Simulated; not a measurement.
Run report: Ge₂H₇OF, molecular dynamics (part 1 of 4)

- system: Ge₂H₇OF
- method: RKS PBE0/def2-SVP

It belongs to a series of runs on one base structure; here: dynamics from the highest image of the converged band. Figures and captions count atoms from 1; the log counts them from 0 in places.

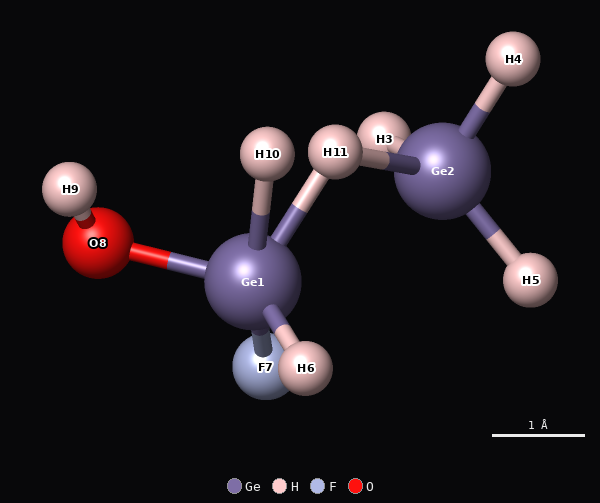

*The input geometry (ball-and-stick view, seen at a tilt; atoms are numbered from 1 in the order of the input). Sticks mark near contacts.*

Bond lengths as drawn: F–Ge 1.77 Å, Ge–H 1.52 to 1.91 Å, Ge–O 1.76 Å and H–O 0.96 Å.

Input file
```yaml
crystal:
  periodic: [false, false, false]
  atoms:
    - { symbol: Ge, position_ang: [-0.007743, -0.39087, 0.128445] }
    - { symbol: Ge, position_ang: [0.090368, 0.088484, 2.817666] }
    - { symbol: H, position_ang: [-1.387178, -0.011585, 3.213131] }
    - { symbol: H, position_ang: [0.950122, -0.730581, 3.809381] }
    - { symbol: H, position_ang: [0.586878, 1.539592, 2.799971] }
    - { symbol: H, position_ang: [1.19933, 0.268672, -0.526855] }
    - { symbol: F, position_ang: [-1.130885, 0.963604, 0.357165] }
    - { symbol: O, position_ang: [-1.212325, -1.4334, -0.626027] }
    - { symbol: H, position_ang: [-0.839375, -2.304737, -0.802292] }
    - { symbol: H, position_ang: [0.966418, -1.840771, 0.548382] }
    - { symbol: H, position_ang: [0.62879, -1.172309, 1.483033] }
basis:
  gaussian: { orbitals: def2-SVP }
hamiltonian:
  xc: pbe0
md:
  timestep: 0.5
  n_steps: 200
  ensemble: nve
  temperature: 100.0
  initial_velocities: maxwell_boltzmann
  seed: 11530
```

Run on 4 threads of Intel Xeon (Granite Rapids), 32 GiB of memory available, shared host.

Run as:
```bash
dft run input.yaml --threads 4 --pin off --max-ram 5120MiB --backend cpu --events-out ev --progress --plain --runs-dir out
```

Log
```
Engine: dft, x86_64-unknown-linux-gnu
Functional definition: PBE0
  parameter a = 0.25
  parameter kappa = 0.804
  parameter beta = 0.06672455060314922
  exchange = (1 - a)*pbe_x(kappa = kappa, mu = beta*pi^2/3) + a*exact_x
  correlation = pbe_c(beta = beta)
1346 factors; integrals over basis functions are off by at most 3.4e-4 eV
mean field evaluation 1: about -117870.0702 eV, gradient 5.7e1 eV
mean field evaluation 2: about -117855.4329 eV, gradient 1.1e2 eV
mean field evaluation 4: about -117875.3446 eV, gradient 4.6e0 eV
mean field evaluation 8: about -117875.3938 eV, gradient 5.7e-2 eV
mean field -117875.39384905 eV, -4331.8408251408 hartree, gradient 5.1e-5 eV, S^2 0.000000; 0 other end points of the search recorded, 0 dependent functions left out
the calculation of the forces begins
reference -117875.39387822 eV, -4331.8408262131 hartree; 44, 44 occupied and 83, 83 virtual orbitals, 1346 factors
md step     0: t =     0.00 fs  T =   100.0 K  F+E_penalty+E_count = -117875.39384905 eV  E_kin = 0.116334 eV  conserved = -117875.27751505 eV  (25 SCF iters)
these checks for a lower state are left out or cut short: starts, cluster_reference, orbital_swaps, neighbouring_geometries, increment
1346 factors; integrals over basis functions are off by at most 3.5e-4 eV
mean field evaluation 16: about -117875.3751 eV, gradient 5.6e-1 eV
mean field -117875.39240378 eV, -4331.8407720281 hartree, gradient 1.1e-5 eV, S^2 0.000000; 0 other end points of the search recorded, 0 dependent functions left out
the calculation of the forces begins
reference -117875.39243298 eV, -4331.8407731014 hartree; 44, 44 occupied and 83, 83 virtual orbitals, 1346 factors
md step     1: t =     0.50 fs  T =    98.8 K  F+E_penalty+E_count = -117875.39240378 eV  E_kin = 0.114911 eV  conserved = -117875.27749326 eV  (31 SCF iters)
[... from here on the SCF iterations and repeated set-up lines of each step are left out, up to the last step ...]
md step     2: t =     1.00 fs  T =    95.3 K  F+E_penalty+E_count = -117875.38835659 eV  E_kin = 0.110907 eV  conserved = -117875.27744911 eV  (31 SCF iters)
md step     3: t =     1.50 fs  T =    90.2 K  F+E_penalty+E_count = -117875.38237792 eV  E_kin = 0.104985 eV  conserved = -117875.27739331 eV  (25 SCF iters)
md step     4: t =     2.00 fs  T =    84.2 K  F+E_penalty+E_count = -117875.37532682 eV  E_kin = 0.097989 eV  conserved = -117875.27733819 eV  (25 SCF iters)
md step     5: t =     2.50 fs  T =    78.0 K  F+E_penalty+E_count = -117875.36806100 eV  E_kin = 0.090768 eV  conserved = -117875.27729273 eV  (24 SCF iters)
md step     6: t =     3.00 fs  T =    72.2 K  F+E_penalty+E_count = -117875.36129521 eV  E_kin = 0.084035 eV  conserved = -117875.27726024 eV  (25 SCF iters)
md step     7: t =     3.50 fs  T =    67.3 K  F+E_penalty+E_count = -117875.35554465 eV  E_kin = 0.078305 eV  conserved = -117875.27723950 eV  (25 SCF iters)
md step     8: t =     4.00 fs  T =    63.5 K  F+E_penalty+E_count = -117875.35114280 eV  E_kin = 0.073916 eV  conserved = -117875.27722693 eV  (25 SCF iters)
md step     9: t =     4.50 fs  T =    61.1 K  F+E_penalty+E_count = -117875.34829200 eV  E_kin = 0.071072 eV  conserved = -117875.27722024 eV  (25 SCF iters)
md step    10: t =     5.00 fs  T =    60.1 K  F+E_penalty+E_count = -117875.34709669 eV  E_kin = 0.069877 eV  conserved = -117875.27721981 eV  (25 SCF iters)
md step    11: t =     5.50 fs  T =    60.5 K  F+E_penalty+E_count = -117875.34755698 eV  E_kin = 0.070328 eV  conserved = -117875.27722869 eV  (25 SCF iters)
md step    12: t =     6.00 fs  T =    62.1 K  F+E_penalty+E_count = -117875.34953047 eV  E_kin = 0.072282 eV  conserved = -117875.27724874 eV  (25 SCF iters)
md step    13: t =     6.50 fs  T =    64.8 K  F+E_penalty+E_count = -117875.35270095 eV  E_kin = 0.075421 eV  conserved = -117875.27727950 eV  (25 SCF iters)
md step    14: t =     7.00 fs  T =    68.1 K  F+E_penalty+E_count = -117875.35658756 eV  E_kin = 0.079271 eV  conserved = -117875.27731652 eV  (25 SCF iters)
md step    15: t =     7.50 fs  T =    71.6 K  F+E_penalty+E_count = -117875.36061880 eV  E_kin = 0.083267 eV  conserved = -117875.27735152 eV  (25 SCF iters)
md step    16: t =     8.00 fs  T =    74.7 K  F+E_penalty+E_count = -117875.36426730 eV  E_kin = 0.086894 eV  conserved = -117875.27737287 eV  (25 SCF iters)
md step    17: t =     8.50 fs  T =    77.2 K  F+E_penalty+E_count = -117875.36722099 eV  E_kin = 0.089849 eV  conserved = -117875.27737150 eV  (31 SCF iters)
md step    18: t =     9.00 fs  T =    79.2 K  F+E_penalty+E_count = -117875.36953069 eV  E_kin = 0.092189 eV  conserved = -117875.27734198 eV  (31 SCF iters)
md step    19: t =     9.50 fs  T =    81.1 K  F+E_penalty+E_count = -117875.37168859 eV  E_kin = 0.094402 eV  conserved = -117875.27728659 eV  (27 SCF iters)
md step    20: t =    10.00 fs  T =    83.7 K  F+E_penalty+E_count = -117875.37459505 eV  E_kin = 0.097381 eV  conserved = -117875.27721377 eV  (30 SCF iters)
md step    21: t =    10.50 fs  T =    87.9 K  F+E_penalty+E_count = -117875.37942362 eV  E_kin = 0.102287 eV  conserved = -117875.27713665 eV  (31 SCF iters)
md step    22: t =    11.00 fs  T =    94.9 K  F+E_penalty+E_count = -117875.38742472 eV  E_kin = 0.110357 eV  conserved = -117875.27706751 eV  (30 SCF iters)
md step    23: t =    11.50 fs  T =   105.5 K  F+E_penalty+E_count = -117875.39973887 eV  E_kin = 0.122724 eV  conserved = -117875.27701533 eV  (30 SCF iters)
md step    24: t =    12.00 fs  T =   120.6 K  F+E_penalty+E_count = -117875.41726517 eV  E_kin = 0.140279 eV  conserved = -117875.27698660 eV  (30 SCF iters)
md step    25: t =    12.50 fs  T =   140.6 K  F+E_penalty+E_count = -117875.44058297 eV  E_kin = 0.163594 eV  conserved = -117875.27698851 eV  (29 SCF iters)
md step    26: t =    13.00 fs  T =   165.8 K  F+E_penalty+E_count = -117875.46987464 eV  E_kin = 0.192840 eV  conserved = -117875.27703463 eV  (30 SCF iters)
md step    27: t =    13.50 fs  T =   195.7 K  F+E_penalty+E_count = -117875.50476893 eV  E_kin = 0.227619 eV  conserved = -117875.27714952 eV  (30 SCF iters)
md step    28: t =    14.00 fs  T =   229.2 K  F+E_penalty+E_count = -117875.54405430 eV  E_kin = 0.266691 eV  conserved = -117875.27736362 eV  (30 SCF iters)
md step    29: t =    14.50 fs  T =   264.5 K  F+E_penalty+E_count = -117875.58535020 eV  E_kin = 0.307660 eV  conserved = -117875.27769011 eV  (30 SCF iters)
md step    30: t =    15.00 fs  T =   298.3 K  F+E_penalty+E_count = -117875.62510691 eV  E_kin = 0.347040 eV  conserved = -117875.27806739 eV  (30 SCF iters)
md step    31: t =    15.50 fs  T =   327.9 K  F+E_penalty+E_count = -117875.65973486 eV  E_kin = 0.381446 eV  conserved = -117875.27828904 eV  (30 SCF iters)
md step    32: t =    16.00 fs  T =   353.0 K  F+E_penalty+E_count = -117875.68870945 eV  E_kin = 0.410680 eV  conserved = -117875.27802963 eV  (30 SCF iters)
md step    33: t =    16.50 fs  T =   379.7 K  F+E_penalty+E_count = -117875.71887756 eV  E_kin = 0.441722 eV  conserved = -117875.27715511 eV  (30 SCF iters)
md step    34: t =    17.00 fs  T =   420.5 K  F+E_penalty+E_count = -117875.76533524 eV  E_kin = 0.489147 eV  conserved = -117875.27618844 eV  (30 SCF iters)
md step    35: t =    17.50 fs  T =   487.3 K  F+E_penalty+E_count = -117875.84300165 eV  E_kin = 0.566881 eV  conserved = -117875.27612028 eV  (29 SCF iters)
md step    36: t =    18.00 fs  T =   580.6 K  F+E_penalty+E_count = -117875.95263569 eV  E_kin = 0.675379 eV  conserved = -117875.27725716 eV  (30 SCF iters)
md step    37: t =    18.50 fs  T =   686.1 K  F+E_penalty+E_count = -117876.07693770 eV  E_kin = 0.798209 eV  conserved = -117875.27872898 eV  (28 SCF iters)
md step    38: t =    19.00 fs  T =   785.2 K  F+E_penalty+E_count = -117876.19297485 eV  E_kin = 0.913442 eV  conserved = -117875.27953331 eV  (31 SCF iters)
md step    39: t =    19.50 fs  T =   866.1 K  F+E_penalty+E_count = -117876.28703438 eV  E_kin = 1.007594 eV  conserved = -117875.27944032 eV  (31 SCF iters)
md step    40: t =    20.00 fs  T =   928.5 K  F+E_penalty+E_count = -117876.35897800 eV  E_kin = 1.080186 eV  conserved = -117875.27879187 eV  (30 SCF iters)
md step    41: t =    20.50 fs  T =   979.7 K  F+E_penalty+E_count = -117876.41776371 eV  E_kin = 1.139759 eV  conserved = -117875.27800476 eV  (30 SCF iters)
md step    42: t =    21.00 fs  T =  1029.6 K  F+E_penalty+E_count = -117876.47513337 eV  E_kin = 1.197776 eV  conserved = -117875.27735699 eV  (30 SCF iters)
md step    43: t =    21.50 fs  T =  1086.6 K  F+E_penalty+E_count = -117876.54105622 eV  E_kin = 1.264053 eV  conserved = -117875.27700296 eV  (30 SCF iters)
md step    44: t =    22.00 fs  T =  1155.3 K  F+E_penalty+E_count = -117876.62100337 eV  E_kin = 1.343949 eV  conserved = -117875.27705408 eV  (29 SCF iters)
md step    45: t =    22.50 fs  T =  1234.8 K  F+E_penalty+E_count = -117876.71407189 eV  E_kin = 1.436462 eV  conserved = -117875.27761005 eV  (30 SCF iters)
md step    46: t =    23.00 fs  T =  1317.7 K  F+E_penalty+E_count = -117876.81158140 eV  E_kin = 1.532884 eV  conserved = -117875.27869746 eV  (30 SCF iters)
md step    47: t =    23.50 fs  T =  1390.0 K  F+E_penalty+E_count = -117876.89717500 eV  E_kin = 1.617097 eV  conserved = -117875.28007764 eV  (30 SCF iters)
md step    48: t =    24.00 fs  T =  1435.8 K  F+E_penalty+E_count = -117876.95130173 eV  E_kin = 1.670309 eV  conserved = -117875.28099264 eV  (29 SCF iters)
md step    49: t =    24.50 fs  T =  1446.7 K  F+E_penalty+E_count = -117876.96325367 eV  E_kin = 1.682950 eV  conserved = -117875.28030318 eV  (30 SCF iters)
md step    50: t =    25.00 fs  T =  1434.9 K  F+E_penalty+E_count = -117876.94705059 eV  E_kin = 1.669251 eV  conserved = -117875.27779980 eV  (30 SCF iters)
md step    51: t =    25.50 fs  T =  1431.9 K  F+E_penalty+E_count = -117876.94151937 eV  E_kin = 1.665818 eV  conserved = -117875.27570162 eV  (29 SCF iters)
md step    52: t =    26.00 fs  T =  1461.9 K  F+E_penalty+E_count = -117876.97718077 eV  E_kin = 1.700659 eV  conserved = -117875.27652204 eV  (31 SCF iters)
md step    53: t =    26.50 fs  T =  1515.4 K  F+E_penalty+E_count = -117877.04209071 eV  E_kin = 1.762950 eV  conserved = -117875.27914108 eV  (30 SCF iters)
md step    54: t =    27.00 fs  T =  1561.2 K  F+E_penalty+E_count = -117877.09692284 eV  E_kin = 1.816261 eV  conserved = -117875.28066142 eV  (30 SCF iters)
md step    55: t =    27.50 fs  T =  1578.0 K  F+E_penalty+E_count = -117877.11599765 eV  E_kin = 1.835743 eV  conserved = -117875.28025441 eV  (30 SCF iters)
md step    56: t =    28.00 fs  T =  1567.3 K  F+E_penalty+E_count = -117877.10214032 eV  E_kin = 1.823275 eV  conserved = -117875.27886523 eV  (28 SCF iters)
md step    57: t =    28.50 fs  T =  1544.9 K  F+E_penalty+E_count = -117877.07472754 eV  E_kin = 1.797233 eV  conserved = -117875.27749475 eV  (30 SCF iters)
md step    58: t =    29.00 fs  T =  1528.2 K  F+E_penalty+E_count = -117877.05442977 eV  E_kin = 1.777807 eV  conserved = -117875.27662321 eV  (30 SCF iters)
md step    59: t =    29.50 fs  T =  1528.8 K  F+E_penalty+E_count = -117877.05487976 eV  E_kin = 1.778499 eV  conserved = -117875.27638042 eV  (31 SCF iters)
md step    60: t =    30.00 fs  T =  1549.9 K  F+E_penalty+E_count = -117877.07988476 eV  E_kin = 1.803103 eV  conserved = -117875.27678204 eV  (31 SCF iters)
md step    61: t =    30.50 fs  T =  1586.1 K  F+E_penalty+E_count = -117877.12295418 eV  E_kin = 1.845151 eV  conserved = -117875.27780305 eV  (31 SCF iters)
md step    62: t =    31.00 fs  T =  1623.6 K  F+E_penalty+E_count = -117877.16804127 eV  E_kin = 1.888775 eV  conserved = -117875.27926663 eV  (30 SCF iters)
md step    63: t =    31.50 fs  T =  1644.0 K  F+E_penalty+E_count = -117877.19315882 eV  E_kin = 1.912579 eV  conserved = -117875.28058002 eV  (30 SCF iters)
md step    64: t =    32.00 fs  T =  1633.1 K  F+E_penalty+E_count = -117877.18044976 eV  E_kin = 1.899840 eV  conserved = -117875.28060962 eV  (30 SCF iters)
md step    65: t =    32.50 fs  T =  1594.2 K  F+E_penalty+E_count = -117877.13309383 eV  E_kin = 1.854574 eV  conserved = -117875.27851977 eV  (29 SCF iters)
md step    66: t =    33.00 fs  T =  1555.3 K  F+E_penalty+E_count = -117877.08499490 eV  E_kin = 1.809295 eV  conserved = -117875.27570036 eV  (30 SCF iters)
md step    67: t =    33.50 fs  T =  1549.5 K  F+E_penalty+E_count = -117877.07794815 eV  E_kin = 1.802614 eV  conserved = -117875.27533424 eV  (31 SCF iters)
md step    68: t =    34.00 fs  T =  1581.2 K  F+E_penalty+E_count = -117877.11728974 eV  E_kin = 1.839465 eV  conserved = -117875.27782462 eV  (31 SCF iters)
md step    69: t =    34.50 fs  T =  1621.5 K  F+E_penalty+E_count = -117877.16648007 eV  E_kin = 1.886355 eV  conserved = -117875.28012556 eV  (30 SCF iters)
md step    70: t =    35.00 fs  T =  1640.7 K  F+E_penalty+E_count = -117877.18902621 eV  E_kin = 1.908665 eV  conserved = -117875.28036082 eV  (29 SCF iters)
md step    71: t =    35.50 fs  T =  1632.0 K  F+E_penalty+E_count = -117877.17773086 eV  E_kin = 1.898608 eV  conserved = -117875.27912330 eV  (29 SCF iters)
md step    72: t =    36.00 fs  T =  1608.6 K  F+E_penalty+E_count = -117877.14894406 eV  E_kin = 1.871336 eV  conserved = -117875.27760757 eV  (24 SCF iters)
md step    73: t =    36.50 fs  T =  1589.1 K  F+E_penalty+E_count = -117877.12517254 eV  E_kin = 1.848659 eV  conserved = -117875.27651371 eV  (26 SCF iters)
md step    74: t =    37.00 fs  T =  1588.0 K  F+E_penalty+E_count = -117877.12346162 eV  E_kin = 1.847391 eV  conserved = -117875.27607095 eV  (26 SCF iters)
md step    75: t =    37.50 fs  T =  1611.4 K  F+E_penalty+E_count = -117877.15089124 eV  E_kin = 1.874579 eV  conserved = -117875.27631218 eV  (26 SCF iters)
md step    76: t =    38.00 fs  T =  1655.9 K  F+E_penalty+E_count = -117877.20361888 eV  E_kin = 1.926402 eV  conserved = -117875.27721691 eV  (27 SCF iters)
md step    77: t =    38.50 fs  T =  1709.5 K  F+E_penalty+E_count = -117877.26736391 eV  E_kin = 1.988700 eV  conserved = -117875.27866395 eV  (26 SCF iters)
md step    78: t =    39.00 fs  T =  1753.5 K  F+E_penalty+E_count = -117877.32006849 eV  E_kin = 2.039875 eV  conserved = -117875.28019393 eV  (25 SCF iters)
md step    79: t =    39.50 fs  T =  1770.1 K  F+E_penalty+E_count = -117877.34003649 eV  E_kin = 2.059256 eV  conserved = -117875.28078044 eV  (25 SCF iters)
md step    80: t =    40.00 fs  T =  1755.7 K  F+E_penalty+E_count = -117877.32179295 eV  E_kin = 2.042472 eV  conserved = -117875.27932140 eV  (25 SCF iters)
md step    81: t =    40.50 fs  T =  1731.3 K  F+E_penalty+E_count = -117877.29050116 eV  E_kin = 2.014068 eV  conserved = -117875.27643327 eV  (26 SCF iters)
md step    82: t =    41.00 fs  T =  1731.7 K  F+E_penalty+E_count = -117877.28974174 eV  E_kin = 2.014566 eV  conserved = -117875.27517537 eV  (26 SCF iters)
md step    83: t =    41.50 fs  T =  1771.3 K  F+E_penalty+E_count = -117877.33775117 eV  E_kin = 2.060603 eV  conserved = -117875.27714844 eV  (26 SCF iters)
md step    84: t =    42.00 fs  T =  1827.5 K  F+E_penalty+E_count = -117877.40588137 eV  E_kin = 2.126037 eV  conserved = -117875.27984482 eV  (26 SCF iters)
md step    85: t =    42.50 fs  T =  1867.0 K  F+E_penalty+E_count = -117877.45262758 eV  E_kin = 2.171950 eV  conserved = -117875.28067731 eV  (27 SCF iters)
md step    86: t =    43.00 fs  T =  1875.8 K  F+E_penalty+E_count = -117877.46189057 eV  E_kin = 2.182179 eV  conserved = -117875.27971193 eV  (27 SCF iters)
md step    87: t =    43.50 fs  T =  1862.9 K  F+E_penalty+E_count = -117877.44532912 eV  E_kin = 2.167161 eV  conserved = -117875.27816803 eV  (28 SCF iters)
md step    88: t =    44.00 fs  T =  1846.8 K  F+E_penalty+E_count = -117877.42539929 eV  E_kin = 2.148481 eV  conserved = -117875.27691825 eV  (29 SCF iters)
md step    89: t =    44.50 fs  T =  1843.9 K  F+E_penalty+E_count = -117877.42136738 eV  E_kin = 2.145070 eV  conserved = -117875.27629704 eV  (29 SCF iters)
md step    90: t =    45.00 fs  T =  1862.5 K  F+E_penalty+E_count = -117877.44310736 eV  E_kin = 2.166739 eV  conserved = -117875.27636816 eV  (26 SCF iters)
md step    91: t =    45.50 fs  T =  1901.8 K  F+E_penalty+E_count = -117877.48950053 eV  E_kin = 2.212384 eV  conserved = -117875.27711642 eV  (25 SCF iters)
md step    92: t =    46.00 fs  T =  1951.5 K  F+E_penalty+E_count = -117877.54866753 eV  E_kin = 2.270216 eV  conserved = -117875.27845185 eV  (26 SCF iters)
md step    93: t =    46.50 fs  T =  1994.2 K  F+E_penalty+E_count = -117877.59997002 eV  E_kin = 2.319944 eV  conserved = -117875.28002648 eV  (28 SCF iters)
md step    94: t =    47.00 fs  T =  2011.0 K  F+E_penalty+E_count = -117877.62045550 eV  E_kin = 2.339493 eV  conserved = -117875.28096296 eV  (25 SCF iters)
md step    95: t =    47.50 fs  T =  1993.3 K  F+E_penalty+E_count = -117877.59891029 eV  E_kin = 2.318860 eV  conserved = -117875.28005068 eV  (28 SCF iters)
md step    96: t =    48.00 fs  T =  1955.9 K  F+E_penalty+E_count = -117877.55264929 eV  E_kin = 2.275390 eV  conserved = -117875.27725918 eV  (26 SCF iters)
md step    97: t =    48.50 fs  T =  1933.6 K  F+E_penalty+E_count = -117877.52461245 eV  E_kin = 2.249391 eV  conserved = -117875.27522147 eV  (25 SCF iters)
md step    98: t =    49.00 fs  T =  1949.6 K  F+E_penalty+E_count = -117877.54446240 eV  E_kin = 2.268017 eV  conserved = -117875.27644500 eV  (26 SCF iters)
md step    99: t =    49.50 fs  T =  1990.2 K  F+E_penalty+E_count = -117877.59454857 eV  E_kin = 2.315252 eV  conserved = -117875.27929641 eV  (26 SCF iters)
md step   100: t =    50.00 fs  T =  2021.0 K  F+E_penalty+E_count = -117877.63187339 eV  E_kin = 2.351158 eV  conserved = -117875.28071505 eV  (24 SCF iters)
md step   101: t =    50.50 fs  T =  2021.6 K  F+E_penalty+E_count = -117877.63187914 eV  E_kin = 2.351768 eV  conserved = -117875.28011158 eV  (27 SCF iters)
md step   102: t =    51.00 fs  T =  1995.7 K  F+E_penalty+E_count = -117877.60031384 eV  E_kin = 2.321715 eV  conserved = -117875.27859918 eV  (28 SCF iters)
md step   103: t =    51.50 fs  T =  1961.1 K  F+E_penalty+E_count = -117877.55864600 eV  E_kin = 2.281452 eV  conserved = -117875.27719391 eV  (29 SCF iters)
md step   104: t =    52.00 fs  T =  1935.8 K  F+E_penalty+E_count = -117877.52830020 eV  E_kin = 2.251952 eV  conserved = -117875.27634848 eV  (26 SCF iters)
```

Run time: the PBE0/def2-SVP dynamics run behind this (11 atoms in its input) took 5.1 min of wall time on 4 threads of Intel Xeon 6975P-C (Granite Rapids). The machine was shared with other jobs. The program was a development build.
